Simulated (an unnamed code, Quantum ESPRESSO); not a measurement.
# 1T-PtSSe, 1 layer: the gap along the path at a withheld member of a series

Method. Quantum ESPRESSO 7.5, PBE, PseudoDojo fully relativistic norm-conserving. Cell and atoms are relaxed without a field with a D3(BJ) correction and then held. Sawtooth field with dipole correction, 17 Å of vacuum in the starting cell, Fermi-Dirac smearing of 0.002 Ry; bands along a path at each field. Spin-orbit coupling with fully relativistic files. The series steps the field along the normal.

```
field along the normal  gap along the path (eV)
                 0 V/Å                   1.3905
               0.1 V/Å                   1.3809
               0.2 V/Å                   1.3713
               0.4 V/Å                   1.3516
```

**Question.** What is the gap along the path at 0.3 V/Å?

By hand: The rows at 0.2 V/Å and 0.4 V/Å give a slope of (1.3516 − (1.3713))/(0.4 − (0.2)) = −0.0985, so a straight line gives 1.3615 eV. A parabola through these and the row at 0.1 V/Å gives 1.3615 eV.

**The withheld run.** 1.3614 eV. The line misses by +0.0001 and the parabola by +0.0001 eV. Both misses are under 5 % of the step from the nearer row.

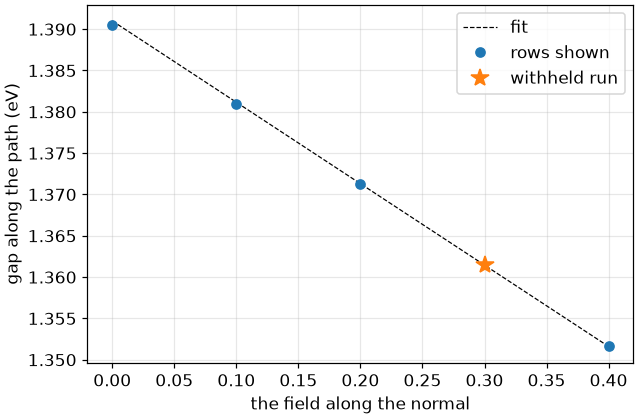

The rows shown, the fit and the withheld run.

**Limits.** Ions are held; semilocal gaps are too small; in strong fields empty levels can belong to the vacuum; one stacking. Members without a usable value, or on the other side of zero field or charge, are not listed.

Measured cost of this study's runs, whether or not they are used above (PtSeS, 3 atoms), all on 4 MPI ranks of Arm Neoverse V1, shared host:

| program | run | level | k-mesh | cutoff | runs | wall time |
| --- | --- | --- | --- | --- | --- | --- |
| Quantum ESPRESSO's pw.x | SCF | PBE, spin-orbit | 6×6×1 | 78 Ry | 7 | 2.9 to 3.5 min each |
| Quantum ESPRESSO's pp.x | post-processing | PBE | – | – | 7 | 1 s each |
| Quantum ESPRESSO's pw.x | bands at fixed density | PBE, spin-orbit | – | 78 Ry | 7 | 3.3 to 3.5 min each |

Each time is that of one step. Some steps read the files of earlier runs, which need not all be listed here.

[Logs are printed without paths, hosts, clocks, repeated set-up lines and the standing remarks that a program may print on its own settings, such as how far it seeks lower states.]
